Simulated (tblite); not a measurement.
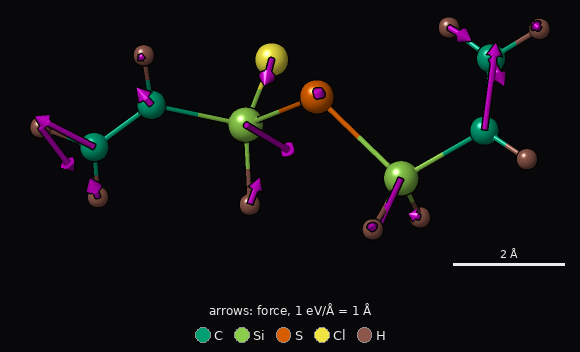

Starting geometry of C₄H₉ClSSi₂ with the computed forces as purple arrows. The picture is a ball-and-stick view, seen at a tilt.

Theory: GFN2-xTB geometry optimisation, gas phase in tblite 0.8.0. 

**What follows when this structure is relaxed?**

It isn't relaxed: the largest force vector, on a C atom, is 1.65 eV/Å. The final displacements have little in common with the starting forces (cosine between the two patterns 0.09). The atom that moves furthest after the best rigid fit is the Cl atom (2.43 Å). Largest moves by element: Cl 2.43 Å, H 1.71 Å, Si 0.86 Å, C 0.71 Å, S 0.16 Å. Among the contacts that change: Cl–Si 2.082 → 2.027 Å, C–Si 1.834 → 1.878 Å, C–H 1.116 → 1.079 Å, H–Si 1.488 → 1.457 Å. Among the angles between lasting bonds that change: Si–S–Si 113.2° → 103.7°, C–C–H 115.1° → 122.3°, C–C–Si 118.4° → 125.1°. Among other motions, groups turn about S–Si by about 50°, S–Si by about 40°, C–Si by about 30°. Over 216 geometry steps the energy falls by 33.1 kJ/mol.

The GFN2-xTB geometry optimisation behind this (17 atoms in its input) took 4.4 s on one thread of Arm Neoverse N1, with a peak memory of 0.18 GiB. The host was shared, so the time is rough.
